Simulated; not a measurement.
## Ligand exchange: C3H9N + GaH2(OH) → C3H8O + GaH2(NH2)

Gas-phase species: C3H9N (propylamine) `CCCN`, singlet; GaH2(OH), singlet; C3H8O `CCCO`, singlet; GaH2(NH2), singlet. The partners trade NH2 for OH: C–NH2 and Ga–OH bonds give way to C–OH and Ga–NH2.

Shapes, held fixed at every level: PBE0-D4/def2-TZVP. Flexible molecules stand in one conformer, not always the lowest. Programs: an electronic-structure code. Electronic energies: no zero-point or thermal term.

```csv
level,kind,ΔE (kJ/mol),less CCSD(T)/def2-TZVPP
HF/def2-TZVPP,Hartree–Fock,+21.6,-3.8
PBE-D4/def2-TZVPP,GGA,+25.1,-0.3
PBE0-D4/def2-TZVPP,global hybrid,+23.9,-1.5
wB97X-V/def2-TZVPP,range-separated hybrid,+24.4,-1.0
B2PLYP/def2-TZVPP,double hybrid,+25.0,-0.4
MP2/def2-TZVPP,perturbation theory,+28.4,+3.0
CCSD/def2-TZVPP,coupled cluster or CI,+24.7,-0.7
CCSD(T)/def2-TZVPP,coupled cluster or CI,+25.4,0.0
```

The highest level, CCSD(T)/def2-TZVPP, gives ΔE = +25.4 kJ/mol; the levels span +21.6 to +28.4. The column of differences is taken from that level and isn't an error. No measured value is set beside it here. Relativity is left out for Ga. Outer-core shells of Ga are correlated, in sets that cover them unevenly.

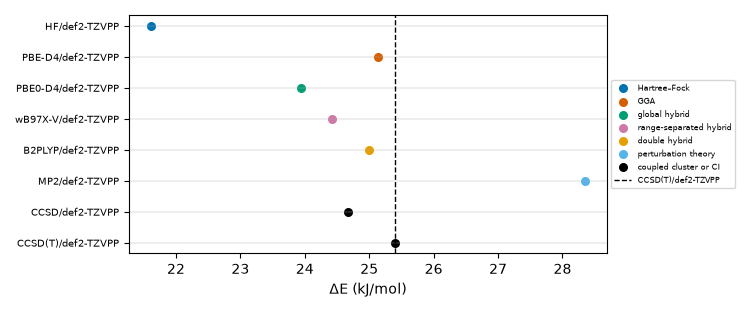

The values of the table, level by level.

Run times: 24 timed runs behind this (inputs of 5 to 13 atoms) took 0.4 s to 2.8 min of wall time each (median 3.7 s), on 1 to 4 threads of various AMD EPYC, Arm Neoverse and Intel Xeon processors (where recorded). Some hosts were shared, so the times are rough. The program was a development build.
